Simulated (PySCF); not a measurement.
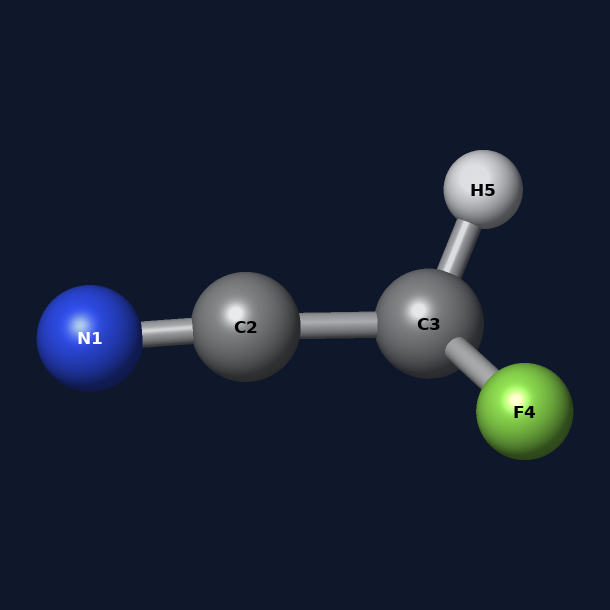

State: charge −1, singlet. The computed structure is the end point of a PBE0-D3(BJ)/def2-SVP optimisation. No frequency run is at hand to confirm it as a minimum. Level of theory: B3LYP/pcJ-1 indirect spin-spin coupling, non-relativistic, gas phase (PySCF 2.14.0). Isotopes: 13C, 19F, 1H, 15N.

Give the spin–spin coupling constants of these pairs, with the number of bonds between them: C2/C3, C3/H5, C3/F4, N1/C3, C2/H5, F4/H5, N1/H5, N1/F4.

```
  pair  bonds apart  J (Hz)
C2, C3            1    70.4
C3, H5            1   161.3
C3, F4            1  −271.6
N1, C3            2     4.3
C2, H5            2     4.8
F4, H5            2    88.1
N1, H5            3    −1.2
N1, F4            3   −22.1
```

Density functionals are unreliable for couplings to fluorine, so those rows may be far off.

Cost: the B3LYP/pcJ-1 indirect spin-spin coupling run behind this (5 atoms in its input) took 5.7 s of wall time on one thread (processor not recorded).
